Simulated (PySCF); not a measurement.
```xyz
17
charge 0, multiplicity 1
C     2.3224   -0.5879    0.0200
C     1.4720   -1.5197    0.0067
C     0.2321   -1.9553    0.7582
C    -0.5097   -0.7782    1.2096
O    -1.9396   -0.4924    1.0968
C    -1.2203   -0.0053    0.1254
F    -1.3886   -0.7597   -1.0811
C    -1.0028    1.4487   -0.5189
Cl   -2.0535    2.8080   -0.1546
H     2.1836    0.4728    0.4423
H     3.2815   -0.9018   -0.4402
H     1.6192   -2.3468   -0.7110
H    -0.5699   -2.6593    0.2958
H     0.4447   -2.4547    1.6560
H    -0.0195   -0.0518    1.9567
H    -1.0802    1.4299   -1.6550
H     0.0356    1.7953   -0.3390
```

Geometry: a frame of a GFN2-xTB molecular-dynamics simulation, not a minimum.

What structure does this define?

It has 17 atoms: 6 carbon, 8 hydrogen, 1 chlorine, 1 fluorine and 1 oxygen (C6H8ClFO). As SMILES it reads `C=CC[C@@H]1O[C@@]1(F)CCl`. Independent rings (smallest set): 1 of 3 members. Among its groups: ether, alkene, C–F bond, C–Cl bond. Coordination, clear cases only: 2 C trigonal planar; 2 C tetrahedral.

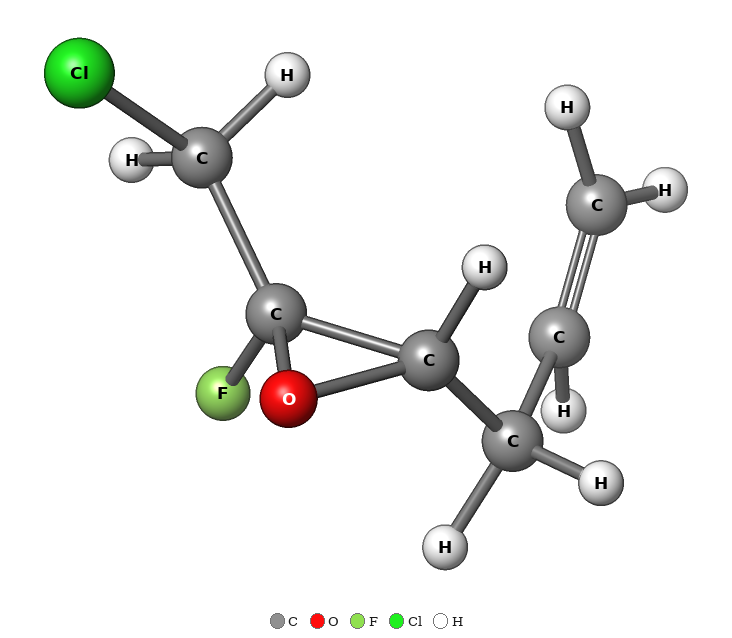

Run time: the PBE0/pcSseg-1 NMR shielding run behind this (17 atoms in its input) took 90 s (wall time) on one thread (processor not recorded).
